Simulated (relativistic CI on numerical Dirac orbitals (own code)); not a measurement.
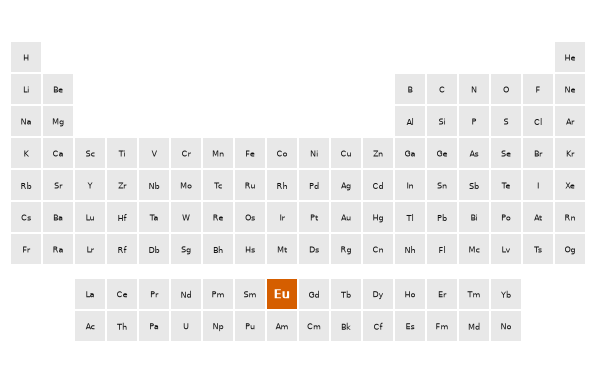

The place of europium in the periodic table.

## Relativistic CI calculation, with input and output: Eu³⁺

Eu³⁺. Level asked for: Dirac-Coulomb-Breit CI, KLI orbitals optimised for each configuration, model QED (radiative potential, 1s self-energy scaled to tabulated hydrogen-like ionisation energies), numerical settings as typed (relativistic CI on numerical Dirac orbitals, in-house).

### Input
```
atom Eu  Z=63  charge=3  electrons=60
nucleus A=153  rms_radius_fm=5.1115
hamiltonian dirac-coulomb  breit=on  qed=on  c_scale=1
orbitals kli  potential=per-configuration
slater_scale 1
correlation none
mixing on
grid step=0.0125 r_max=50.3
scf mixing=0.4 start=green max_iterations=56 tolerance=2e-08 node_fill=0.05
configurations
  [Xe] 4f6
  [Xe] 4f6
end
```

Launched within a batch (the task file carries these settings):
```bash
python <driver script> task.json out
```

The program writes its results to a structured record and prints no log; tables and figures of this report are taken from that record.

### Outcome

```tsv
quantity	value
outcome	refused by the program
hardware	1 CPU thread, shared host
```

### Diagnosis

One thing in this input was made wrong on purpose: configuration. The program refused the input; the driver noted: a configuration is listed twice.
